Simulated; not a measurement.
## Electronic structure of CH2AlFSi in real space

The calculation's input:

```
crystal:
  periodic: [false, false, false]
  atoms:
    - {symbol: C, position_ang: [0.099249, 0.635306, 0.989820]}
    - {symbol: Al, position_ang: [0.134340, -0.462442, -0.588241]}
    - {symbol: F, position_ang: [-0.649793, -1.941625, -0.500208]}
    - {symbol: Si, position_ang: [-0.752938, -0.092943, 2.272065]}
    - {symbol: H, position_ang: [0.834823, -0.088884, -1.947872]}
    - {symbol: H, position_ang: [0.632349, 1.586388, 0.857546]}
basis:
  gaussian:
    orbitals: def2-TZVPD
hamiltonian:
  xc: {name: PBE0}
output: {forces: true, orbitals: {seedname: orbitals}}
```

Run with:

```sh
dft run input.yaml --threads 1 --pin off --max-ram 2610MiB --events-out events.jsonl --progress --plain --runs-dir runs
```

Geometry: B3LYP-D3(BJ)/def2-SVP.

All numbers below come from isolated molecule in a Gaussian basis; Kohn-Sham density functional theory, functional PBE0.

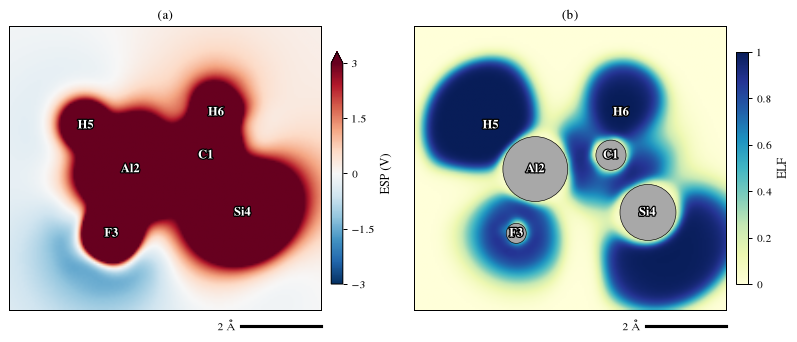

Figure 1. (a) electrostatic potential; (b) ELF on the molecular plane. Grey discs cover the atomic cores in the ELF map.

### What does the map show?

Atoms in the plane: C, Al, F, Si and H.
Al–F (1.68 Å): the ELF peaks at about 0.85 in the valence shell of F, 0.6 Å from its nucleus, and is about 0.35 at the midpoint.
C–Si (1.70 Å): the ELF peaks at about 0.90 between the atoms: localised, covalent bonding.
C–Al (1.92 Å): the ELF peaks at about 0.90 between the atoms, as expected for a polar covalent bond.
C–H (1.10 Å): the ELF climbs to about 1 towards the hydrogen, as it does in any bond to H; a covalent bond by its length.
Al–H (1.57 Å): the ELF climbs to about 1 towards the hydrogen.
The ELF also peaks beside Si4 and F3, away from the bonds: lone-pair regions.
In this plane, outside the dense part of the molecule, the potential is most negative (−1.5 V) near F3.

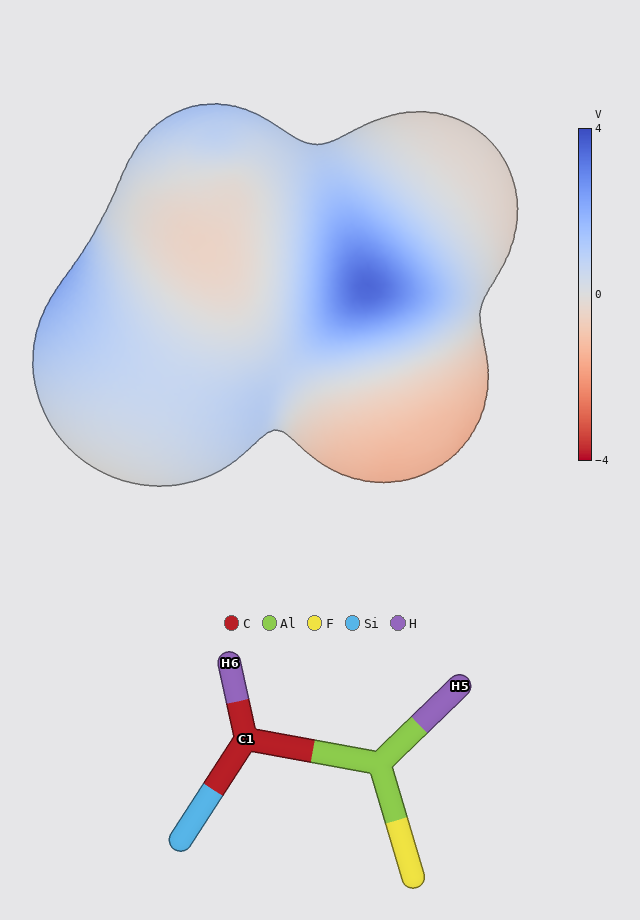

Figure 2. The electrostatic potential painted on the density surface at 0.002 e/bohr³, seen across its widest extent; red is negative and blue positive. The bare structure is drawn below in the same view.

### Where is the surface potential most negative and most positive?

The most negative region (about −1.4 V) lies over F3, the most positive (about +3.3 V) over Al2.

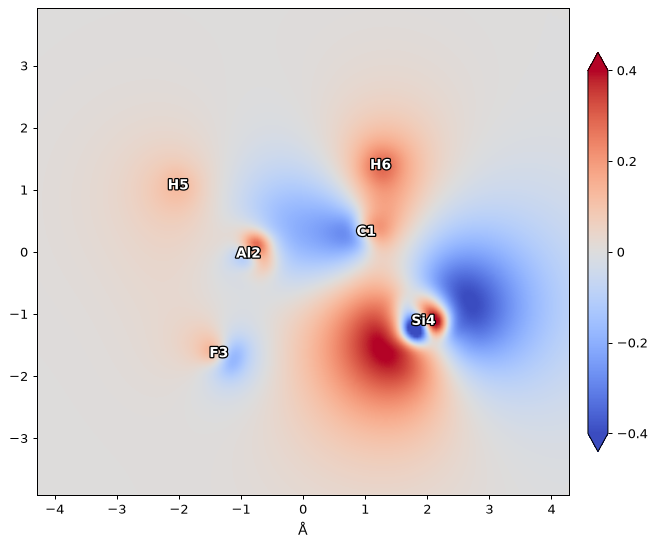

Figure 3. One frontier orbital on the molecular plane (values in Å⁻³ᐟ²; the overall sign is arbitrary).

### Which orbital is it: HOMO or LUMO?

The LUMO, at −2.51 eV. It lies mainly on Si4 (about 75 %), C1 (about 10 %) and Al2 (about 10 %); it is symmetric in the molecular plane (an in-plane orbital: σ, lone-pair or in-plane π type).

Time and hardware: the run behind this (6 atoms in its input) took 7.8 s on one thread of Arm Neoverse V1. The host was shared with other jobs. The program was a development build.
